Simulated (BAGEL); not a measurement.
**GaNH2Cl2 (GaCl2(NH2)) at B3LYP/6-31G(d) (density fitting with qzvpp-jkfit, spherical functions)**

What is the energy change on altering one bond length of GaNH2Cl2 (GaCl2(NH2)) at B3LYP/6-31G* (density fitting with qzvpp-jkfit, spherical functions)? 

The results are computed with BAGEL 1.2.2.

2 further runs of the same task are left out: 2 set aside as unsound or not needed.

**1. The molecule**

GaNH2Cl2: 6 atoms, total charge 0, spin state singlet. As SMILES, `[NH2][Ga]([Cl])[Cl]`. Geometry: a GFN2-xTB relaxation, a rough one for these elements and not checked as a minimum.

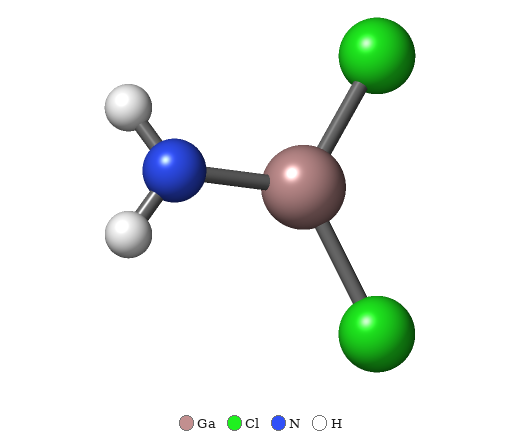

The structure, seen from a chosen angle (gallium pink, chlorine green, nitrogen blue, hydrogen white).

**2. The energy at B3LYP/6-31G(d) (density fitting with qzvpp-jkfit, spherical functions)**

Input file input.json:

```json
{ "bagel" : [

{
  "title" : "molecule",
  "basis" : "6-31gs.json",
  "df_basis" : "qzvpp-jkfit",
  "angstrom" : "true",
  "geometry" : [
    { "atom" : "Ga", "xyz" : [       0.381380,       0.653400,       0.009260 ] },
    { "atom" : "Cl", "xyz" : [       2.435570,       0.610280,       0.331860 ] },
    { "atom" : "Cl", "xyz" : [      -0.654530,       2.429800,      -0.299040 ] },
    { "atom" : "N", "xyz" : [      -0.567760,      -0.914300,       0.150400 ] },
    { "atom" : "H", "xyz" : [      -1.502930,      -0.977330,      -0.235560 ] },
    { "atom" : "H", "xyz" : [      -0.091730,      -1.801840,       0.043080 ] }
  ]
},

{
  "title" : "ks",
  "xc_func" : "b3lyp"
},

{
  "title" : "print",
  "file" : "orbitals.molden",
  "orbitals" : "true"
}

]}
```

The basis set 6-31G* is read from a file made from the Basis Set Exchange's data (not shown).

On the command line:

```
BAGEL_NUM_THREADS=1 BAGEL input.json > input.out
```

Log:

```text
* using 1 threads per process

  ===============================================================
  ===============================================================

  *** Geometry ***

  { "atom" : "Ga", "xyz" : [      0.720704,      1.234747,      0.017499 ] },
  { "atom" : "Cl", "xyz" : [      4.602560,      1.153262,      0.627125 ] },
  { "atom" : "Cl", "xyz" : [     -1.236882,      4.591657,     -0.565104 ] },
  { "atom" : "N", "xyz" : [     -1.072911,     -1.727777,      0.284215 ] },
  { "atom" : "H", "xyz" : [     -2.840126,     -1.846886,     -0.445144 ] },
  { "atom" : "H", "xyz" : [     -0.173345,     -3.404984,      0.081409 ] },

  Number of auxiliary basis functions:      635

  Since a DF basis is specified, we compute 2- and 3-index integrals:
    o Being stored without compression. Storage requirement is 0.038 GB

  Number of basis functions:       86
  Number of electrons      :       74

    * METHOD: MOLECULE                             0.40

  *** Kohn-Sham DFT ***

    * Removing 10645 points whose weight is below 1.00e-10
    * Grid points: 78791

  === Nuclear Repulsion ===
   440.0763990365

       - DIIS with orbital gradients will be used.

  === KS iteration (b3lyp / 6-31gs.json) ===
      0      -2813.30175654          0.12597866           0.37
      1      -2636.85891480          0.20315262           0.35
      2      -2807.28432255          0.09810157           0.35
      3      -2827.15017001          0.17115854           0.35
      4      -2831.27174633          0.15592786           0.35
      5      -2831.55926436          0.15520162           0.35
      6      -2831.44580078          0.15488001           0.34
      7      -2829.41665247          0.16349882           0.34
      8      -2817.19228264          0.13853094           0.35
      9      -2897.65145151          0.08553271           0.35
     10      -2899.02004655          0.08295332           0.34
     11      -2898.13550738          0.10662481           0.35
     12      -2899.25231296          0.08199848           0.35
     13      -2900.92240065          0.01975165           0.35
     14      -2901.08059220          0.00467239           0.34
     15      -2901.08738576          0.00121156           0.35
     16      -2901.08837654          0.00019546           0.35
     17      -2901.08838914          0.00005690           0.35
     18      -2901.08839253          0.00000304           0.35
     19      -2901.08839254          0.00000113           0.35
     20      -2901.08839254          0.00000105           0.35
     21      -2901.08839254          0.00000009           0.34
     22      -2901.08839254          0.00000005           0.34
     23      -2901.08839254          0.00000002           0.35
     24      -2901.08839254          0.00000001           0.35
    * SCF iteration converged.

    * Permanent dipole moment:
           (    0.416395,     0.813520,     0.319651) a.u.

    * METHOD: KS                                   8.96

    * METHOD: PRINT                                0.01

  ===============================================================
```

Wall time 9.6 s (1 thread of Arm Neoverse V2, shared host); peak memory 0.4 GiB.

**3. The distorted shape at the same level**

Input file job.json:

```json
{ "bagel" : [

{
  "title" : "molecule",
  "basis" : "6-31gs.json",
  "df_basis" : "qzvpp-jkfit",
  "angstrom" : "true",
  "geometry" : [
    { "atom" : "Ga", "xyz" : [    0.073238,    0.659868,   -0.039132 ] },
    { "atom" : "Cl", "xyz" : [    2.435570,    0.610280,    0.331860 ] },
    { "atom" : "Cl", "xyz" : [   -0.962672,    2.436268,   -0.347432 ] },
    { "atom" : "N", "xyz" : [   -0.875902,   -0.907832,    0.102008 ] },
    { "atom" : "H", "xyz" : [   -1.811072,   -0.970862,   -0.283952 ] },
    { "atom" : "H", "xyz" : [   -0.399872,   -1.795372,   -0.005312 ] }
  ]
},
{ "title" : "ks", "xc_func" : "b3lyp" },
{ "title" : "print", "file" : "orbitals.molden", "orbitals" : "true" }

]}
```

The basis set 6-31G* is read from a file made from the Basis Set Exchange's data (not shown).

On the command line:

```
BAGEL_NUM_THREADS=1 BAGEL job.json > job.out
```

Log:

```text
* using 1 threads per process

  ===============================================================
  ===============================================================

  *** Geometry ***

  { "atom" : "Ga", "xyz" : [      0.138400,      1.246970,     -0.073949 ] },
  { "atom" : "Cl", "xyz" : [      4.602560,      1.153262,      0.627125 ] },
  { "atom" : "Cl", "xyz" : [     -1.819186,      4.603879,     -0.656551 ] },
  { "atom" : "N", "xyz" : [     -1.655215,     -1.715554,      0.192767 ] },
  { "atom" : "H", "xyz" : [     -3.422430,     -1.834663,     -0.536592 ] },
  { "atom" : "H", "xyz" : [     -0.755649,     -3.392761,     -0.010038 ] },

  Number of auxiliary basis functions:      635

  Since a DF basis is specified, we compute 2- and 3-index integrals:
    o Being stored without compression. Storage requirement is 0.038 GB

  Number of basis functions:       86
  Number of electrons      :       74

    * METHOD: MOLECULE                             0.40

  *** Kohn-Sham DFT ***

    * Removing 10364 points whose weight is below 1.00e-10
    * Grid points: 79072

  === Nuclear Repulsion ===
   417.9195396656

       - DIIS with orbital gradients will be used.

  === KS iteration (b3lyp / 6-31gs.json) ===
      0      -2811.33496156          0.12674910           0.34
      1      -2621.85182489          0.19022465           0.34
      2      -2778.60250903          0.13012524           0.33
      3      -2875.02339821          0.10713368           0.36
      4      -2877.90188662          0.08252351           0.35
      5      -2889.49755571          0.07114407           0.33
      6      -2900.63026111          0.01630244           0.33
      7      -2900.48679030          0.02368248           0.33
      8      -2901.02838224          0.00858611           0.33
      9      -2901.07398589          0.00273244           0.33
     10      -2901.07864875          0.00064921           0.33
     11      -2901.07889837          0.00026624           0.33
     12      -2901.07897945          0.00008083           0.33
     13      -2901.07898596          0.00001765           0.34
     14      -2901.07898604          0.00001191           0.36
     15      -2901.07898615          0.00000206           0.33
     16      -2901.07898615          0.00000093           0.33
     17      -2901.07898615          0.00000027           0.33
     18      -2901.07898615          0.00000008           0.33
     19      -2901.07898615          0.00000003           0.33
     20      -2901.07898616          0.00000001           0.32
    * SCF iteration converged.

    * Permanent dipole moment:
           (    0.987806,     0.795760,     0.402683) a.u.

    * METHOD: KS                                   7.28

    * METHOD: PRINT                                0.01

  ===============================================================
```

Run time: 7.8 s. Hardware: 1 thread of Arm Neoverse V2, shared host; peak memory 0.4 GiB.

**4. Outcome**

At B3LYP/6-31G* (density fitting with qzvpp-jkfit, spherical functions):

```
                                                           quantity           value
                                          first shape: total energy  -2901.08839 Eh
                                         first shape: dipole moment          2.46 D
                                           first shape: HOMO energy        -7.48 eV
                                           first shape: LUMO energy        -1.31 eV
                                         first shape: HOMO–LUMO gap         6.17 eV
                                      distorted shape: total energy  -2901.07899 Eh
                                     distorted shape: dipole moment          3.38 D
                                       distorted shape: HOMO energy        -7.80 eV
                                       distorted shape: LUMO energy        -2.34 eV
                                     distorted shape: HOMO–LUMO gap         5.46 eV
energy change with the Ga1–Cl2 bond stretched from 2.080 to 2.392 Å        0.256 eV
```

**Reading.** With the Ga1–Cl2 bond stretched from 2.080 to 2.392 Å the energy rises by 0.26 eV (24.7 kJ/mol). The first shape isn't relaxed at this level, so the change isn't measured from a minimum.
